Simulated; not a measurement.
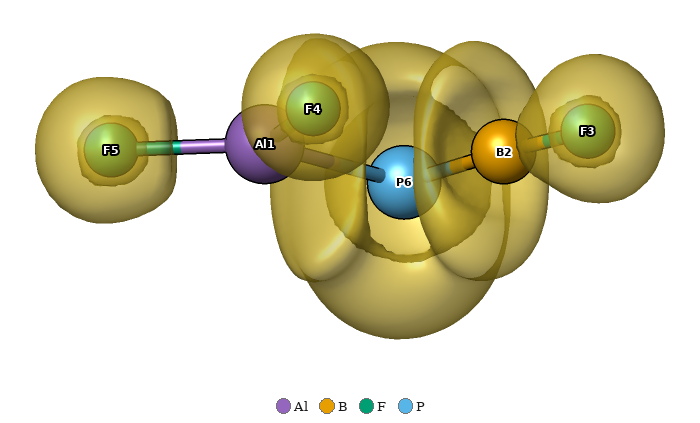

*AlBF3P. Isosurface of the electron localisation function at 0.75 (yellow), seen from one side. Only the valence region is drawn (cores and ρ < 0.01 e/Å³ removed).*

Geometry: PBE0-D3(BJ)/def2-SVP.

These are results of isolated molecule in a Gaussian basis; Kohn-Sham density functional theory, functional PBE0, not measurements.

```xyz
6

Al   -1.2298   -0.4796    1.5824
B    -0.3421   -2.8785    1.7796
F     0.8772   -3.2447    1.8914
F     0.4083   -0.1946    1.6900
F    -2.2116    0.8429    1.4369
P    -2.0450   -2.5843    1.6354
```

> Where are the electrons localised?

The surface consists of one region on F in which the atom's valence shell and bonds are merged, one region on P in which the atom's valence shell and bonds are merged and two regions wrapped around F (the valence shell of each).

Values along some short contacts:
B–F (1.28 Å): the ELF peaks at about 0.85 between the atoms: a polar covalent bond. Al–F (1.65 Å): the ELF peaks at about 0.85 in the valence shell of F, 0.6 Å from its nucleus, and is about 0.35 at the midpoint.

The run behind this (6 atoms in its input) took 15 s (wall time) on one thread of Intel Xeon Platinum 8488C (Sapphire Rapids). Command: `dft run input.yaml --threads 1 --pin off --max-ram 2610MiB --events-out events.jsonl --progress --plain --runs-dir runs`. The host was shared, and the program was a development build.
